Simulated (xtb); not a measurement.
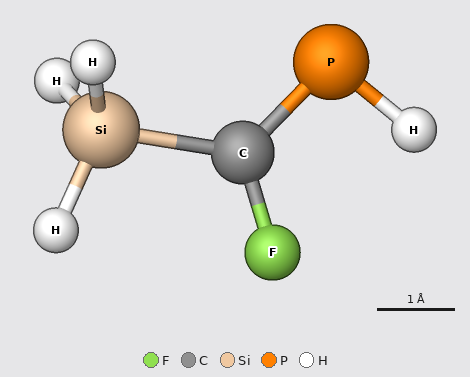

Fig. 1: The structure as given in the input (ball-and-stick view, seen at a tilt). Bond lengths as drawn: C–F 1.36 Å, C–P 1.68 Å, C–Si 1.90 Å, H–P 1.40 Å and H–Si 1.46 Å.

# Energy and gradient calculation, with input and output: CH$_{4}$FPSi

The run: energy and gradient calculation of CH$_{4}$FPSi, SMILES FC([SiH3])=P. Method and program: GFN-FF (xtb 6.7.1).

The geometry comes from this level: GFN2-xTB.

**The input (struc.tmol)**
```
$coord
     -1.032243998316     -1.119322578138      3.050471499416  f
     -0.387941876124     -1.019431655191      0.563402946796  c
      0.685951685978      2.202570284558     -0.602104537828  si
     -0.596926688247     -3.671529990274     -1.181097725152  p
     -1.049705067707      3.010654969970     -2.596578181542  h
      0.598362880102      3.888999672696      1.579735451142  h
      3.251009235761      1.936477948949     -1.597309904101  h
     -1.468506171447     -5.228380858047      0.783461554009  h
$end
```

**File xtb.inp**
```
$chrg 0
$spin 0
$end
```

Hardware: 1 thread of AMD EPYC (Zen 5), 192 GiB of memory available, shared host.

Launch command:
```bash
xtb -I xtb.inp --gff --grad --parallel 1 -- struc.tmol > out.txt 2> xtb.err
```

**Output**
```
* xtb version 6.7.1
   ID    Z sym.   atoms
    1    9 f      1
    2    6 c      2
    3   14 si     3
    4   15 p      4
    5    1 h      5-8

           -------------------------------------------------
          |                Calculation Setup                |
           -------------------------------------------------

          program call               : xtb -I xtb.inp --gff --grad --parallel 1 -- struc.tmol
          coordinate file            : struc.tmol
          omp threads                :                     1

          ==================== Thresholds ====================
          CN  :   150.00000
          rep :   500.00000
          disp:  2500.00000
          HB1 :   250.00000
          HB2 :   450.00000

          Pauling EN used:
          Z : 1  EN :  2.20
          Z : 6  EN :  2.55
          Z : 9  EN :  3.98
          Z :14  EN :  1.90
          Z :15  EN :  2.19
          electric field strengths (au): 0.000

           -------------------------------------------------
          |           Force Field Initialization            |
           -------------------------------------------------

          distances ...
          ----------------------------------------
          generating topology and atomic info file ...
          pair mat ...
          computing topology distances matrix with Floyd-Warshall algo ...
          making topology EEQ charges ...
          #fragments for EEQ constrain: 1
          ----------------------------------------
          generating topology and atomic info file ...
          pair mat ...
          computing topology distances matrix with Floyd-Warshall algo ...
          making topology EEQ charges ...
          #fragments for EEQ constrain: 1
          rings ...
          # BATM   22
          # H in HB   4

  atom   neighbors  erfCN metchar sp-hybrid imet pi  qest     coordinates
    1  f       1    1.06   0.00         0    0    1  -0.316   -1.032244   -1.119323    3.050471
    2  c       3    2.78   0.00         2    0    1   0.073   -0.387942   -1.019432    0.563403
    3  si      4    3.52   0.07         3    0    0   0.078    0.685952    2.202570   -0.602105
    4  p       2    2.09   0.03         2    0    0   0.048   -0.596927   -3.671530   -1.181098
    5  h       1    0.96   0.01         0    0    0   0.026   -1.049705    3.010655   -2.596578
    6  h       1    0.96   0.01         0    0    0   0.026    0.598363    3.889000    1.579735
    7  h       1    0.96   0.01         0    0    0   0.026    3.251009    1.936478   -1.597310
    8  h       1    0.98   0.00         0    0    0   0.039   -1.468506   -5.228381    0.783462

          #atoms :   8
          #bonds :   7
          #angl  :   10
          #tors  :   9
          #nmol  :   1
          #optfrag :   1
           -------------------------------------------------
          |                   G F N - F F                   |
          |          A general generic force-field          |
          |                  Version 1.0.3                  |
           -------------------------------------------------
          Number of HB bonds (bound hydrogen)     96
          Number of HB bonds (unbound hydrogen)   48
          Number of XB bonds                      0

 E+G (total)                   0 d,  0 h,  0 min,  0.000 sec
 distance/D3 list               ...        0 min,  0.000 sec (  0.977%)
 non bonded repulsion           ...        0 min,  0.000 sec ( 14.611%)
 dCN                            ...        0 min,  0.000 sec (  2.438%)
 EEQ energy and q               ...        0 min,  0.000 sec (  7.506%)
 D3                             ...        0 min,  0.000 sec ( 11.739%)
 EEQ gradient                   ...        0 min,  0.000 sec (  2.505%)
 bonds                          ...        0 min,  0.000 sec (  7.898%)
 bend and torsion               ...        0 min,  0.000 sec ( 12.382%)
 bonded ATM                     ...        0 min,  0.000 sec (  5.736%)
 HB/XB (incl list setup)        ...        0 min,  0.000 sec ( 25.958%)

         :::::::::::::::::::::::::::::::::::::::::::::::::::::
         ::                     SUMMARY                     ::
         :::::::::::::::::::::::::::::::::::::::::::::::::::::
         :: total energy              -0.796194424023 Eh    ::
         :: gradient norm              0.065376929720 Eh/a0 ::
         ::.................................................::
         :: bond energy               -0.819685085441 Eh    ::
         :: angle energy               0.020844346057 Eh    ::
         :: torsion energy             0.000022709156 Eh    ::
         :: repulsion energy           0.031130663565 Eh    ::
         :: electrostat energy        -0.024717108324 Eh    ::
         :: dispersion energy         -0.003628803958 Eh    ::
         :: HB energy                 -0.000000000027 Eh    ::
         :: XB energy                  0.000000000000 Eh    ::
         :: bonded atm energy         -0.000161145051 Eh    ::
         :: external energy            0.000000000000 Eh    ::
         :: add. restraining           0.000000000000 Eh    ::
         :: total charge              -0.000000000000 e     ::
         :::::::::::::::::::::::::::::::::::::::::::::::::::::

           -------------------------------------------------
          |                Property Printout                |
           -------------------------------------------------

molecular dipole:
                 x           y           z       tot (Debye)
 q only:        0.289       0.228      -0.939       2.563

           -------------------------------------------------
          | TOTAL ENERGY               -0.796194424023 Eh   |
          | GRADIENT NORM               0.065376929720 Eh/α |
           -------------------------------------------------
########################################################################
[WARNING] Runtime exception occurred
-1- gfnff_setup: Could not read topology file.
########################################################################

------------------------------------------------------------------------
------------------------------------------------------------------------
 total:
 *  cpu-time:     0 d,  0 h,  0 min,  0.002 sec
 * ratio c/w:     1.000 speedup
 SCF:
 *  cpu-time:     0 d,  0 h,  0 min,  0.000 sec
 * ratio c/w:     1.002 speedup
```

**Results in brief**

```csv
quantity,value
outcome,converged
total energy,−0.796194 hartree
dispersion energy,−0.003629 hartree
largest force,2.448 eV/Å
dipole moment,2.56 D
peak memory,0.071 GiB
```
